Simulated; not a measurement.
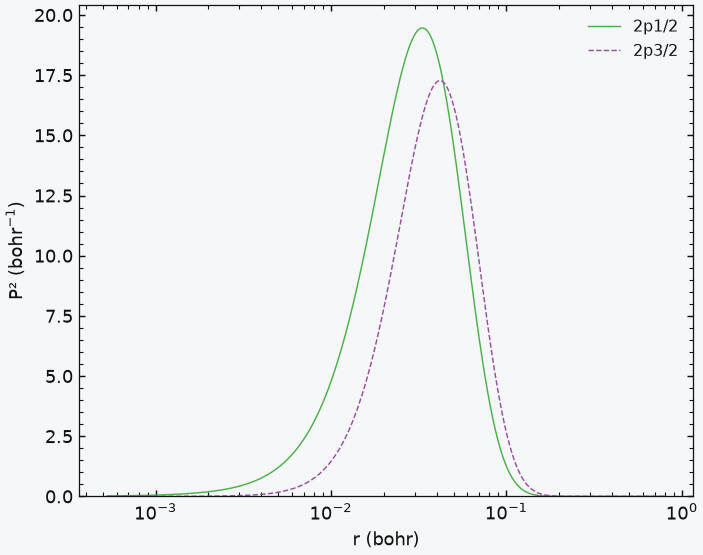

The americium ion Am⁷⁵⁺ in the configuration [Ar] 3d2 (3d3/2: 2). Theory: Dirac Kohn-Sham, LDA (Slater exchange, Perdew-Wang correlation), spin-unpolarised, spherical densities, finite nucleus (computed with the in-house radial solver).

```
Z 95
configuration [Ar] 3d2 4s0 4p0
relativity Dirac
functional lda,pw
spin unpolarised
j_filling energy
nucleus finite rms 5.9048 fm
c 137.035999084
```

The plot shows the radial probability densities P² (large components) of 2p1/2 and 2p3/2.

Q: Read the plot.

Answer: 2p1/2: outer maximum at 0.0326 bohr, ⟨r⟩ = 0.0431 bohr, 0 nodes, eigenvalue −29.11 keV; 2p3/2: outer maximum at 0.0418 bohr, ⟨r⟩ = 0.0535 bohr, 0 nodes, eigenvalue −24.56 keV.

Time and hardware: the run behind this took 0.09 s of wall time on one thread (processor not recorded).
